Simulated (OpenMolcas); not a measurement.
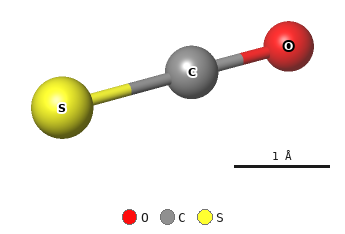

**Figure 1.** The structure (ball-and-stick view, seen at a tilt). Bond lengths as drawn: C–O 1.15 Å and C–S 1.54 Å.

COS: single-point calculation (part 1 of 2)

COS, computed with CASPT2/ANO-R1, sfX2C, PCM solvent tetrahydrofuran (OpenMolcas 26.06).

The geometry comes from this level: GFN2-xTB.

**Input**
```
&GATEWAY
  Coord
  3
  bohr
  O      1.73418277     1.29007823     1.09520967
  C      0.17525320     0.12528884     0.11026552
  S     -1.90943597    -1.41536707    -1.20547519
  Basis=ANO-R1
  Group=NoSym
  RF-Input
  PCM-Model
  Solvent=tetrahydrofuran
  End of RF-Input

&SEWARD

&RASSCF
  FileOrb=$CurrDir/step2.RasOrb
  Spin=1
  Nactel=4 0 0
  Inactive=13
  Ras2=4
  OrbListing=Few
  OrbAppear=Compact

&CASPT2
  Shift=0.2
  RFPert
```

Hardware: 1 thread of AMD EPYC (Zen 3), 192 GiB of memory available, shared host.

Launched with:
```bash
export MOLCAS_MEM=1860
pymolcas step12.input > step12.log
```

**Output**
```
--- Start Module: gateway ---

                                              &GATEWAY

                       available to each process: 1.9 GB of memory, 1 thread

++    Symmetry information:
      ---------------------

                    Character Table for C1

                             E
                    a        1  x, y, xy, Rz, z, xz, Ry, yz, Rx, I
--

++    Basis set information:
      ----------------------

      Basis set label: O.ANO-R...3S2P1D.

      Electronic valence basis set:
      ------------------
      Associated Effective Charge   8.000000 au
      Associated Actual Charge      8.000000 au
      Nuclear Model: Finite nucleus - Gaussian distribution
        Gaussian exponent, Xi/bohr**(-2):  5.86314E+08

      Shell  nPrim  nBasis  Cartesian Spherical Contaminant
         s      13       3        X
         p       8       2        X
         d       4       1                 X

      Basis set label: C.ANO-R...3S2P1D.

      Electronic valence basis set:
      ------------------
      Associated Effective Charge   6.000000 au
      Associated Actual Charge      6.000000 au
      Nuclear Model: Finite nucleus - Gaussian distribution
        Gaussian exponent, Xi/bohr**(-2):  6.80775E+08

      Shell  nPrim  nBasis  Cartesian Spherical Contaminant
         s      12       3        X
         p       7       2        X
         d       3       1                 X

      Basis set label: S.ANO-R...4S3P1D.

      Electronic valence basis set:
      ------------------
      Associated Effective Charge  16.000000 au
      Associated Actual Charge     16.000000 au
      Nuclear Model: Finite nucleus - Gaussian distribution
        Gaussian exponent, Xi/bohr**(-2):  4.04080E+08

      Shell  nPrim  nBasis  Cartesian Spherical Contaminant
         s      17       4        X
         p      11       3        X
         d       7       1                 X
--

++    Molecular structure info:
      -------------------------

                    ************************************************
                    **** Cartesian Coordinates / bohr, angstrom ****
                    ************************************************

     Center  Label                x              y              z                     x              y              z
        1      O1               1.734183       1.290078       1.095210              0.917690       0.682680       0.579560
        2      C2               0.175253       0.125289       0.110266              0.092740       0.066300       0.058350
        3      S3              -1.909436      -1.415367      -1.205475             -1.010430      -0.748980      -0.637910

                    ***************************************
                    *    InterNuclear Distances / bohr    *
                    ***************************************

               1 O1            2 C2            3 S3
    1 O1       0.000000
    2 C2       2.181080        0.000000
    3 S3       5.088078        2.907013        0.000000

                    *******************************************
                    *    InterNuclear Distances / angstrom    *
                    *******************************************

               1 O1            2 C2            3 S3
    1 O1       0.000000
    2 C2       1.154178        0.000000
    3 S3       2.692495        1.538325        0.000000

                    **************************************
                    *    Valence Bond Angles / degree    *
                    **************************************
                          Atom centers                 Phi
                      1 O1       2 C2       3 S3       179.72
--

            Nuclear Potential Energy             80.18787967 au

--- Stop Module: gateway /rc=_RC_ALL_IS_WELL_ ---

--- Start Module: seward ---

                                              &SEWARD

                       available to each process: 1.9 GB of memory, 1 thread

               SEWARD will generate:
                  Multipole Moment integrals up to order  2
                  Kinetic Energy integrals
                  Nuclear Attraction integrals (finite nuclei - Gaussian type)
                  One-Electron Hamiltonian integrals
                  Velocity integrals
                  Relativistic X2C integrals
                  Reaction Field integrals (PCM)
                  Orbital angular momentum around ( -0.5204  -0.3854  -0.3285 )
                  Velocity quadrupole around ( -0.5204  -0.3854  -0.3285 )
                  Atomic mean-field integrals
                  Two-Electron Repulsion integrals

                   Integrals are discarded if absolute value <: 1.00E-14
                   Integral cutoff threshold is set to       <: 1.00E-16

            Nuclear Potential Energy             80.18787967 au

      Basis set specifications :
      Symmetry species         a
      Basis functions           46

--- Stop Module: seward /rc=_RC_ALL_IS_WELL_ ---
--- Module seward spent 2 seconds ---

--- Start Module: rasscf ---

                                              &RASSCF

                       available to each process: 1.9 GB of memory, 1 thread

      Header of the ONEINT file:
      --------------------------

      OrdInt status: non-squared

      Cartesian coordinates in angstrom:
      -----------------------------------------------------
      No.  Label        X            Y            Z
      -----------------------------------------------------
       1   O1         0.91769000   0.68268000   0.57956000
       2   C2         0.09274000   0.06630000   0.05835000
       3   S3        -1.01043000  -0.74898000  -0.63791000
      -----------------------------------------------------
      Nuclear repulsion energy =   80.18787967

++    Wave function specifications:
      -----------------------------

      Number of closed shell electrons          26
      Number of electrons in active shells       4
      Max number of holes in RAS1 space          0
      Max nr of electrons in RAS3 space          0
      Number of inactive orbitals               13
      Number of active orbitals                  4
      Number of secondary orbitals              29
      Spin quantum number                      0.0
      State symmetry                             1
--

++    Orbital specifications:
      -----------------------

      Symmetry species                           1
                                                 a
      Frozen orbitals                            0
      Inactive orbitals                         13
      Active orbitals                            4
      RAS1 orbitals                              0
      RAS2 orbitals                              4
      RAS3 orbitals                              0
      Secondary orbitals                        29
      Deleted orbitals                           0
      Number of basis functions                 46
--

++    CI expansion specifications:
      ----------------------------

      Number of CSFs                            20
      Number of spin combinations               21
      Number of determinants                    36
      Number of root(s) required                 1
      Root chosen for geometry opt.              1
      CI root used                               1

      highest root included in the CI            1
      max. size of the explicit Hamiltonian     20
--

++    Optimization specifications:
      ----------------------------

      RASSCF algorithm: Conventional
      Maximum number of macro iterations       200
      Maximum number of SX iterations          100
      Threshold for RASSCF energy            1.000E-08
      Threshold for max MO rotation          1.000E-01
      Threshold for max BLB element          1.000E-04
      Level shift parameter                  5.000E-01
      Make Quasi-Newton update

      Polarizable Continuum Model (PCM) activated
      Solvent: tetrahydrofuran
      Version: Dielectric
      Average area for surface element on the cavity boundary: 0.4000 angstrom^2
      Minimum radius for added spheres: 0.2000 angstrom
      Calculation type: equilibrium

      Reaction field from state:            1
--

      The MO-coefficients are taken from the file:
      step2.RasOrb
      Title: RASSCF average (pseudo-natural) orbitals

      Total molecular charge    0.00

      ************************************************************************************************************************
      *                                            Wave function control section                                             *
      ************************************************************************************************************************

                                         RASSCF iterations: Energy and convergence statistics
                                         ----------------------------------------------------

          iter iter root      energy       change     param      element    value   shift minimum  type update hh:mm:ss
 Nr of preliminary CI iterations:   1
        1   1    7    1  -511.54838187    0.00E+00  -2.33E-03   13  16 1 -2.48E-03*  0.00   0.00    SX    NO    0:00:00
        2   1    6    1  -511.54840274   -2.09E-05*  2.01E-03   11  20 1  1.60E-03*  0.00   0.00    SX    NO    0:00:00
        3   1    6    1  -511.54840701   -4.27E-06*  8.49E-04   13  16 1 -9.82E-04*  0.00   0.00    SX    NO    0:00:00
        4   1    6    1  -511.54840865   -1.64E-06*  1.00E-03   11  20 1  6.81E-04*  0.00   0.00    SX    NO    0:00:00
        5   1    6    1  -511.54840933   -6.79E-07* -2.24E-04   13  16 1 -4.54E-04*  0.00   0.62    QN   YES    0:00:00
        6   1    5    1  -511.54840985   -5.24E-07* -4.34E-04   13  16 1 -9.77E-05   0.00   1.16    QN   YES    0:00:00
        7   1    6    1  -511.54840993   -7.94E-08* -7.20E-04   10  38 1  6.54E-05   0.00   1.78    QN   YES    0:00:00
        8   1    5    1  -511.54840998   -4.51E-08* -1.23E-04   10  38 1 -4.82E-05   0.00   0.83    QN   YES    0:00:00
        9   1    4    1  -511.54840998   -1.86E-09  -1.90E-05   10  38 1  4.16E-05   0.00   0.62    QN   YES    0:00:00
      Convergence after  9 iterations
       10   1    4    1  -511.54840998   -1.02E-09  -1.90E-05   10  38 1  1.01E-05   0.00   0.62    QN   YES    0:00:00

      ************************************************************************************************************************
                                                      Wave function printout:
                       occupation of active orbitals, and spin coupling of open shells (u,d: Spin up or down)
      ************************************************************************************************************************

      Note: transformation to natural orbitals
      has been made, which may change the order of the CSFs.

      printout of CI-coefficients larger than  0.05 for root  1
      energy=    -511.548410
      conf/sym  1111     Coeff  Weight
             1  2200  -0.98004 0.96048
             6  2020   0.10197 0.01040
            10  udud  -0.08945 0.00800
            14  0202   0.10197 0.01040
            15  uudd  -0.09707 0.00942

      Natural orbitals and occupation numbers for root  1
      sym 1:   1.959830   1.959830   0.040170   0.040170

      ************************************************************************************************************************
      *                                                    Final results                                                     *
      ************************************************************************************************************************

++    Final optimization conditions:
      ------------------------------

      Average CI energy                            -511.54840998
      RASSCF energy for state  1                   -511.54840998
      Super-CI energy                                -0.00000000
      RASSCF energy change                           -0.00000000
      Max change in MO coefficients               2.020E-05
      Max non-diagonal density matrix element    -1.902E-05
      Maximum BLB matrix element                  1.008E-05
      (orbital pair  10,  38 in symmetry   1)
      Norm of electronic gradient            2.883E-05
--

      Final state energy(ies):
      ------------------------

::    RASSCF root number  1 Total energy:   -511.54840998

++    Molecular orbitals:
      -------------------

      Pseudonatural active orbitals and approximate occupation numbers

      MOLECULAR ORBITALS FOR SYMMETRY SPECIES 1: a
```

The OpenMolcas run behind this (3 atoms in its input) took 11 s on one thread of AMD EPYC 7R43 (Zen 3). The machine was shared, so the time is rough.
